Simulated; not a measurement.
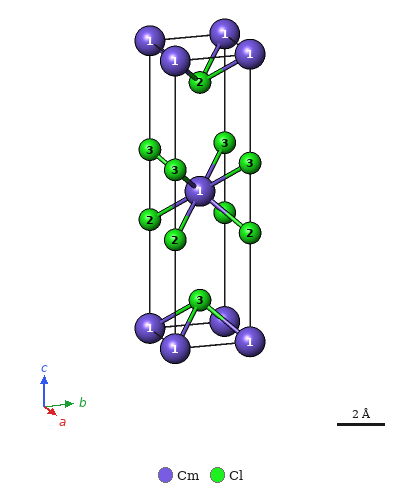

**Figure 1.** The starting structure (ball-and-stick view of the cell 2 times as large as that of the calculation, set on its symmetry axes, seen slightly off an axis; atoms are numbered from 1 in the order of the input). Near neighbours in the crystal (not all of them lie inside the picture): Cm has 8 Cl at 2.85 Å; Cl has 4 Cm at 2.85 Å.

CmCl2: geometry relaxation (part 1 of 2)

CmCl2 (I4/mmm, 3 atoms in the cell), computed with DFT LDA, scalar-relativistic, plane waves, PAW, spin-polarised.

The structure was built on a prototype by a generator; it need not be a known phase. It belongs to a series of runs on one base structure; here: volume 24.299 Å³/atom. Figures and captions count atoms from 1; the log counts them from 0 in places.

**Output**
```
basis.fft_grid_basis auto: the FFT boxes are laid along the combinations [[1, 0, 1], [0, 1, 1], [0, 0, 1]] of the cell's own vectors, 3.377, 3.377 and 6.823 Å long. The dense box has 24×24×48 points. Along the cell's own vectors, as sized, it would have 48×48×48, 4.00 times as many. Of the 16 symmetry operations that the crystal satisfies within crystal.symmetry.tolerance (time reversal apart; of a slab, those that keep its plane) the dense box along the cell's own vectors carries 16, and the one as laid loses 12 of those. basis.fft_grid_basis: typed keeps the cell's own vectors: state it where this run's energies or levels are differenced outside the engine with another run's, or held beside a run that keeps those vectors.
Cm: projections on atomic orbitals take those of the free atom [Xe 4f14 5d10] 5f7 6s2 6p6 6d1 7s2, of charge +0.00 (hamiltonian.pseudopotentials.projection_atoms); the dataset's partial waves leave at most 1.5e-4 of an orbital's norm unspanned inside its sphere
Engine: dft, aarch64-unknown-linux-gnu
Pseudopotentials: kind: paw
Pseudopotential: Cm, paw, valence charge 18, recommended cutoff 420 eV (normal), Cm.paw
Pseudopotential: Cl, paw, valence charge 7, recommended cutoff 420 eV (normal), Cl.paw
Functional definition: SPW92
  exchange = slater_x
  correlation = pw_c
Crystal: 3 atoms, lattice volume = 72.896 Å³
Basis set: ecut = 420 eV, 1417 PW (Γ), FFT grids on a1+a3, a2+a3, a3
Bands: 24, of which v1, the nominal top of the filled ones, is band 16 counted from 1 (15 counted from 0)
Symmetry: 16 space group operations
Space group: I4/mmm (ITA 139), of the structure as read, at distance tolerance 4.2e-5 Å
Magnetic group: BNS 139.531 (UNI 1191), of the structure as read, at distance tolerance 4.2e-5 Å
k-points: 30 of 216
Non-local potential: Cm, projectors of the file, l = 0: 3, l = 1: 2, l = 2: 2, l = 3: 3
Non-local potential: Cl, projectors of the file, l = 0: 2, l = 1: 2, l = 2: 2
PAW form: soft (Blöchl's): semilocal exchange-correlation on the pseudo side does not see the compensation charge
PAW frozen core: Cm, regenerated for the run's functional, and the local potential with it (the file was generated under x = pbe(κ = 0.804, μ = 0.2195149727645171), c = pbe(β = 0.06672455060314922))
PAW frozen core: Cl, regenerated for the run's functional, and the local potential with it (the file was generated under x = pbe(κ = 0.804, μ = 0.2195149727645171), c = pbe(β = 0.06672455060314922))
PAW one-centre angular grid: Cm, 590 points (default); XC on 64 Gauss nodes
PAW one-centre angular grid: Cl, 110 points (default); XC on 64 Gauss nodes
Initial density: superposition of atomic densities (chi_scale 0.1, normalization cell, long waves kept (reshape's long-wave potential 0.26 eV rms))
Starting moments: Σ|m| = 6.93 μB on 1 of 3 sites
Initial wavefunctions: pseudopotential atomic-orbital guess
Functional: x = slater, c = lda
SCF iter   1: F=—  HF=-17881.624925 eV  |F-HF|=—  |Δ(HF+E_count)|=         —  Δρ=6.15e-2 (↑5.66e-2 ↓6.15e-2)  dr2=3.53e1  dr2_m=2.03e-2  M=6.814 μB ∫|m|=6.820 μB  β_m=0.30  ethr=3.10e-3  ⟨swp⟩=6.2  Hψ=6948  notcnv=0
Mixer restart at iter 1: flushing history
preconditioner: auto → Resta (q_TF=auto, 2.378 Å⁻¹)  ε∞=7.3  [insulator: Δε(μ)=0.091 eV  Ē_g=8.977 eV  σ=0.050 eV  W_gap=0.58  n_scr=20 (ndim 8)  ℏωp=22.5 eV  f_vac=0.080  D(μ)=2.41/eV (n_scr^D=20)  ε∞_Penn≈7.3]
spin=Collinear: Resta preconditioning applied to the charge; magnetization (m = ρ↑ − ρ↓) channel mixes plain (no charge-response kernel on spin).
SCF iter   2: F=—  HF=-17877.440826 eV  |F-HF|=—  |Δ(HF+E_count)|=    4.18e0  Δρ=3.13e-2 (↑2.51e-2 ↓3.13e-2)  dr2=1.01e1  dr2_m=2.21e-2  M=6.804 μB ∫|m|=6.804 μB  β_m=0.44  ethr=3.10e-3  ⟨swp⟩=3.0  Hψ=3420  notcnv=0  defer=126
preconditioner: auto → Kerker (q_TF=auto, 2.378 Å⁻¹)  [metal: Δε(μ)=0.016 eV  Ē_g=10.718 eV  σ=0.050 eV  W_gap=0.18  n_scr=20 (ndim 8)  ℏωp=23.4 eV  f_vac=0.047  D(μ)=3.81/eV (n_scr^D=34)]
spin=Collinear: Kerker preconditioning applied to the charge; magnetization (m = ρ↑ − ρ↓) channel mixes plain (no charge-response kernel on spin).
SCF iter   3: F=—  HF=-17875.675500 eV  |F-HF|=—  |Δ(HF+E_count)|=    1.77e0  Δρ=1.43e-2 (↑9.69e-3 ↓1.43e-2)  dr2=1.46e0  dr2_m=4.33e-2  M=6.629 μB ∫|m|=6.629 μB  β_m=0.60  ethr=3.10e-3  ⟨swp⟩=2.8  Hψ=3250  notcnv=0  defer=121
SCF iter   4: F=—  HF=-17875.226538 eV  |F-HF|=—  |Δ(HF+E_count)|=   4.49e-1  Δρ=6.32e-3 (↑6.32e-3 ↓5.99e-3)  dr2=1.55e-1  dr2_m=1.76e-3  M=6.611 μB ∫|m|=6.613 μB  β_m=0.69  ethr=3.10e-3  ⟨swp⟩=3.0  Hψ=2840  notcnv=0  defer=109
SCF iter   5: F=—  HF=-17875.227595 eV  |F-HF|=—  |Δ(HF+E_count)|=   1.06e-3  Δρ=3.38e-3 (↑2.02e-3 ↓3.38e-3)  dr2=4.34e-2  dr2_m=1.36e-3  M=6.611 μB ∫|m|=6.616 μB  β_m=0.85  ethr=4.84e-4  ⟨swp⟩=2.9  Hψ=3024  notcnv=0  defer=115
SCF iter   6: F=—  HF=-17875.231197 eV  |F-HF|=—  |Δ(HF+E_count)|=   3.60e-3  Δρ=1.46e-3 (↑1.16e-3 ↓1.46e-3)  dr2=6.39e-3  dr2_m=7.46e-4  M=6.611 μB ∫|m|=6.618 μB  β_m=0.92  ethr=1.36e-4  ⟨swp⟩=2.0  Hψ=2378  notcnv=0  defer=115
SCF iter   7: F=—  HF=-17875.231895 eV  |F-HF|=—  |Δ(HF+E_count)|=   6.97e-4  Δρ=4.88e-4 (↑4.88e-4 ↓3.20e-4)  dr2=1.72e-4  dr2_m=7.34e-5  M=6.611 μB ∫|m|=6.618 μB  β_m=0.96  ethr=2.00e-5  ⟨swp⟩=2.0  Hψ=2354  notcnv=0  defer=115
SCF iter   8: F=—  HF=-17875.231944 eV  |F-HF|=—  |Δ(HF+E_count)|=   4.94e-5  Δρ=1.99e-4 (↑1.99e-4 ↓6.34e-5)  dr2=3.58e-5  dr2_m=6.09e-6  M=6.611 μB ∫|m|=6.618 μB  β_m=0.85  ethr=5.39e-7  ⟨swp⟩=2.1  Hψ=2228  notcnv=0  defer=115
SCF iter   9: F=—  HF=-17875.231937 eV  |F-HF|=—  |Δ(HF+E_count)|=   7.39e-6  Δρ=3.52e-5 (↑3.01e-5 ↓3.52e-5)  dr2=4.38e-6  dr2_m=7.13e-8  M=6.611 μB ∫|m|=6.618 μB  β_m=0.92  ethr=1.12e-7  ⟨swp⟩=2.1  Hψ=2373  notcnv=0  defer=115
SCF iter  10: F=—  HF=-17875.231939 eV  |F-HF|=—  |Δ(HF+E_count)|=   1.79e-6  Δρ=1.08e-5 (↑9.46e-6 ↓1.08e-5)  dr2=3.68e-7  dr2_m=1.71e-9  M=6.611 μB ∫|m|=6.618 μB  β_m=0.96  ethr=1.37e-8  ⟨swp⟩=2.1  Hψ=2216  notcnv=0  defer=115
SCF iter  11: F=—  HF=-17875.231939 eV  |F-HF|=—  |Δ(HF+E_count)|=   1.39e-7  Δρ=3.63e-6 (↑3.63e-6 ↓2.25e-6)  dr2=2.92e-8  dr2_m=1.39e-9  M=6.611 μB ∫|m|=6.618 μB  β_m=0.98  ethr=1.15e-9  ⟨swp⟩=2.0  Hψ=2381  notcnv=0  defer=115
SCF iter  12: F=-17875.231939 eV  HF=-17875.231939 eV  |F-HF|=5.82e-10  |Δ(HF+E_count)|=   8.96e-9  Δρ=9.36e-7 (↑9.36e-7 ↓8.80e-7)  dr2=3.03e-9  dr2_m=1.27e-10  M=6.611 μB ∫|m|=6.618 μB  ethr=9.14e-11  ⟨swp⟩=7.3  Hψ=6258  notcnv=0
SCF 1 converged in 12 iterations: F = -17875.231939 eV  dr2 = 3.03e-9
  greatest PAW one-centre occupation: 0.994 electrons in one spin orbital (limit 2), on the Cm atom at site 0 (counted from 0), in its partial waves of l = 0
relax step   1: F+E_penalty+E_count = -17875.23193874 eV  Δ(F+E_penalty+E_count) = +0.000e0 eV  max|allowed force component| = 5.337e-2 eV/Å  Δτ_max = 0.0000 Å  P = -0.555 GPa  Ω = 72.896 Å³  fix = [volume]  reactions: volume -0.555 GPa  (12 SCF iters, dr2 threshold 1.00e-7 eV, accepted)
Basis set: ecut = 420 eV, 1413 PW (Γ), FFT grids on a1+a3, a2+a3, a3
Initial density: handed on by an earlier stage of this run
Starting moments: Σ|m| = 6.93 μB on 1 of 3 sites; this step starts from the density that it was given
Initial wavefunctions: those handed on with the density
iter 1 solved again at ethr=4.96e-6 eV; its pass at ethr=3.10e-3 eV (dr2=1.59e-3 eV) is discarded
SCF iter   1: F=—  HF=-17875.233427 eV  |F-HF|=—  |Δ(HF+E_count)|=         —  Δρ=8.91e-4 (↑8.91e-4 ↓7.30e-4)  dr2=1.50e-3  dr2_m=2.02e-4  M=6.611 μB ∫|m|=6.619 μB  β_m=0.65  ethr=4.96e-6  ⟨swp⟩=2.0  Hψ=8438  notcnv=0
preconditioner: auto → Kerker (q_TF=auto, 2.378 Å⁻¹)  [metal: Δε(μ)=0.026 eV  Ē_g=11.546 eV  σ=0.050 eV  W_gap=0.28  n_scr=20 (ndim 8)  ℏωp=23.8 eV  f_vac=0.110  D(μ)=6.24/eV (n_scr^D=70)]
spin=Collinear: Kerker preconditioning applied to the charge; magnetization (m = ρ↑ − ρ↓) channel mixes plain (no charge-response kernel on spin).
SCF iter   2: F=—  HF=-17875.233216 eV  |F-HF|=—  |Δ(HF+E_count)|=   2.12e-4  Δρ=3.25e-4 (↑3.22e-4 ↓3.25e-4)  dr2=4.02e-4  dr2_m=3.12e-5  M=6.611 μB ∫|m|=6.619 μB  β_m=0.65  ethr=4.69e-6  ⟨swp⟩=2.1  Hψ=2168  notcnv=0
SCF iter   3: F=—  HF=-17875.233127 eV  |F-HF|=—  |Δ(HF+E_count)|=   8.93e-5  Δρ=1.22e-4 (↑8.27e-5 ↓1.22e-4)  dr2=1.04e-4  dr2_m=1.20e-6  M=6.611 μB ∫|m|=6.619 μB  β_m=0.73  ethr=1.26e-6  ⟨swp⟩=2.0  Hψ=1761  notcnv=0
SCF iter   4: F=—  HF=-17875.233109 eV  |F-HF|=—  |Δ(HF+E_count)|=   1.74e-5  Δρ=7.91e-5 (↑7.91e-5 ↓5.31e-5)  dr2=3.26e-5  dr2_m=8.84e-7  M=6.611 μB ∫|m|=6.619 μB  β_m=0.87  ethr=3.25e-7  ⟨swp⟩=2.2  Hψ=1942  notcnv=0
SCF iter   5: F=—  HF=-17875.233102 eV  |F-HF|=—  |Δ(HF+E_count)|=   7.26e-6  Δρ=3.50e-5 (↑2.15e-5 ↓3.50e-5)  dr2=3.42e-6  dr2_m=2.38e-7  M=6.611 μB ∫|m|=6.619 μB  β_m=0.93  ethr=1.02e-7  ⟨swp⟩=2.6  Hψ=2076  notcnv=0
SCF iter   6: F=—  HF=-17875.233103 eV  |F-HF|=—  |Δ(HF+E_count)|=   6.09e-7  Δρ=1.18e-5 (↑9.06e-6 ↓1.18e-5)  dr2=4.12e-7  dr2_m=4.86e-8  M=6.611 μB ∫|m|=6.619 μB  β_m=0.97  ethr=1.07e-8  ⟨swp⟩=2.6  Hψ=2184  notcnv=0
SCF iter   7: F=—  HF=-17875.233103 eV  |F-HF|=—  |Δ(HF+E_count)|=   9.54e-8  Δρ=3.22e-6 (↑2.06e-6 ↓3.22e-6)  dr2=7.51e-9  dr2_m=3.65e-9  M=6.611 μB ∫|m|=6.619 μB  β_m=0.98  ethr=1.29e-9  ⟨swp⟩=2.0  Hψ=2058  notcnv=0
SCF iter   8: F=-17875.233103 eV  HF=-17875.233103 eV  |F-HF|=1.34e-8  |Δ(HF+E_count)|=   1.32e-8  Δρ=3.95e-6 (↑7.84e-7 ↓3.95e-6)  dr2=1.74e-8  dr2_m=1.74e-9  M=6.611 μB ∫|m|=6.619 μB  ethr=2.35e-11  ⟨swp⟩=1.8  Hψ=4078  notcnv=0
SCF 2 converged in 8 iterations: F = -17875.233103 eV  dr2 = 1.74e-8
relax step   2: F+E_penalty+E_count = -17875.23310272 eV  Δ(F+E_penalty+E_count) = -1.164e-3 eV  max|allowed force component| = 4.758e-2 eV/Å  Δτ_max = 0.0199 Å  P = -1.262 GPa  Ω = 72.896 Å³  energy of the carried Pulay correction = -1.319e-17 eV  fix = [volume]  reactions: volume -1.262 GPa  (8 SCF iters, dr2 threshold 1.78e-7 eV, accepted)
iter 1 solved again at ethr=5.88e-7 eV; its pass at ethr=3.10e-3 eV (dr2=1.88e-4 eV) is discarded
SCF iter   1: F=—  HF=-17875.233522 eV  |F-HF|=—  |Δ(HF+E_count)|=         —  Δρ=2.59e-4 (↑2.59e-4 ↓2.57e-4)  dr2=1.90e-4  dr2_m=2.13e-5  M=6.611 μB ∫|m|=6.619 μB  β_m=0.65  ethr=5.88e-7  ⟨swp⟩=3.2  Hψ=7871  notcnv=0
preconditioner: auto → Kerker (q_TF=auto, 2.378 Å⁻¹)  [metal: Δε(μ)=0.024 eV  Ē_g=11.551 eV  σ=0.050 eV  W_gap=0.26  n_scr=20 (ndim 8)  ℏωp=23.8 eV  f_vac=0.111  D(μ)=6.25/eV (n_scr^D=70)]
spin=Collinear: Kerker preconditioning applied to the charge; magnetization (m = ρ↑ − ρ↓) channel mixes plain (no charge-response kernel on spin).
SCF iter   2: F=—  HF=-17875.233498 eV  |F-HF|=—  |Δ(HF+E_count)|=   2.31e-5  Δρ=1.17e-4 (↑1.04e-4 ↓1.17e-4)  dr2=5.19e-5  dr2_m=3.92e-6  M=6.611 μB ∫|m|=6.619 μB  β_m=0.65  ethr=5.88e-7  ⟨swp⟩=2.1  Hψ=1890  notcnv=0
SCF iter   3: F=—  HF=-17875.233488 eV  |F-HF|=—  |Δ(HF+E_count)|=   1.00e-5  Δρ=3.46e-5 (↑2.39e-5 ↓3.46e-5)  dr2=6.80e-6  dr2_m=8.69e-8  M=6.611 μB ∫|m|=6.619 μB  β_m=0.79  ethr=1.62e-7  ⟨swp⟩=2.0  Hψ=1845  notcnv=0
SCF iter   4: F=—  HF=-17875.233488 eV  |F-HF|=—  |Δ(HF+E_count)|=   7.37e-7  Δρ=2.11e-5 (↑2.11e-5 ↓1.31e-5)  dr2=2.09e-6  dr2_m=8.15e-8  M=6.611 μB ∫|m|=6.619 μB  β_m=0.80  ethr=2.12e-8  ⟨swp⟩=2.5  Hψ=2380  notcnv=0
SCF iter   5: F=—  HF=-17875.233487 eV  |F-HF|=—  |Δ(HF+E_count)|=   4.57e-7  Δρ=9.27e-6 (↑6.81e-6 ↓9.27e-6)  dr2=3.01e-7  dr2_m=7.34e-9  M=6.611 μB ∫|m|=6.619 μB  β_m=0.90  ethr=6.54e-9  ⟨swp⟩=2.5  Hψ=2198  notcnv=0
SCF iter   6: F=—  HF=-17875.233487 eV  |F-HF|=—  |Δ(HF+E_count)|=   6.04e-8  Δρ=3.61e-6 (↑2.22e-6 ↓3.61e-6)  dr2=4.39e-8  dr2_m=2.10e-9  M=6.611 μB ∫|m|=6.619 μB  β_m=0.95  ethr=9.41e-10  ⟨swp⟩=2.6  Hψ=2174  notcnv=0
SCF iter   7: F=-17875.233487 eV  HF=-17875.233487 eV  |F-HF|=1.18e-8  |Δ(HF+E_count)|=   1.99e-8  Δρ=4.42e-6 (↑5.03e-7 ↓4.42e-6)  dr2=1.56e-8  dr2_m=3.27e-9  M=6.611 μB ∫|m|=6.619 μB  ethr=1.37e-10  ⟨swp⟩=2.0  Hψ=4186  notcnv=0
SCF 3 converged in 7 iterations: F = -17875.233487 eV  dr2 = 1.56e-8
relax step   3: F+E_penalty+E_count = -17875.23348731 eV  Δ(F+E_penalty+E_count) = -3.846e-4 eV  max|allowed force component| = 1.094e-3 eV/Å  Δτ_max = 0.0041 Å  P = -1.183 GPa  Ω = 72.896 Å³  energy of the carried Pulay correction = +8.794e-18 eV  fix = [volume]  reactions: volume -1.183 GPa  (7 SCF iters, dr2 threshold 1.43e-7 eV, accepted)
Initial wavefunctions: pseudopotential atomic-orbital guess (no wavefunctions were taken with the density)
iter 1 solved again at ethr=1.51e-8 eV; its pass at ethr=3.10e-3 eV (dr2=4.82e-6 eV) is discarded
```

Time and hardware: a run of the LDA fixed-volume relaxation behind this (3 atoms in its input) needed 13 s (wall time) on 4 threads of Arm Neoverse N1, with a peak memory of 0.43 GiB. Command: `dft run input.yaml --threads 4 --pin off --max-ram 4096MiB --backend cpu --events-out ev --progress --plain --runs-dir out`. The host was shared, and the program was a development build.
